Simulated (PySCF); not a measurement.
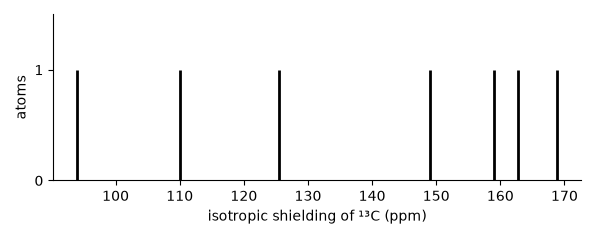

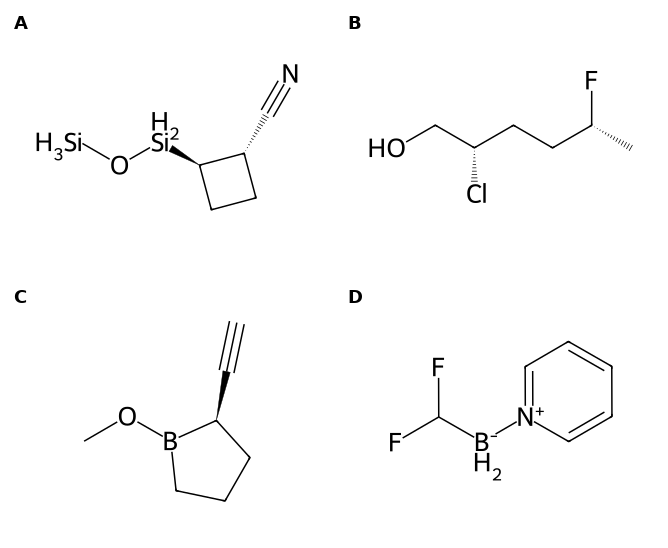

The sticks are computed shieldings of one of the molecules, for one fixed geometry (PBE0-D3(BJ)/def2-SVP) with near-equal lines merged to their mean. Low shielding means a high chemical shift. Method: GIAO PBE0/pcSseg-1 NMR shielding, non-relativistic, IEF-PCM dimethylsulfoxide (PySCF 2.14.0).

> Which molecule gives this pattern?

C, `C#C[C@H]1CCCB1OC`. Its 7 C atoms give lines at 94.0, 110.0, 125.5, 149.0, 159.0, 162.7, 168.8 ppm.

Time and hardware: 4 timed runs behind this (PBE0/pcSseg-1 NMR shielding; inputs of 18 to 21 atoms) needed 73 to 90 s of wall time each, on one thread of Arm Neoverse N1. The hosts were shared, so the times are rough.
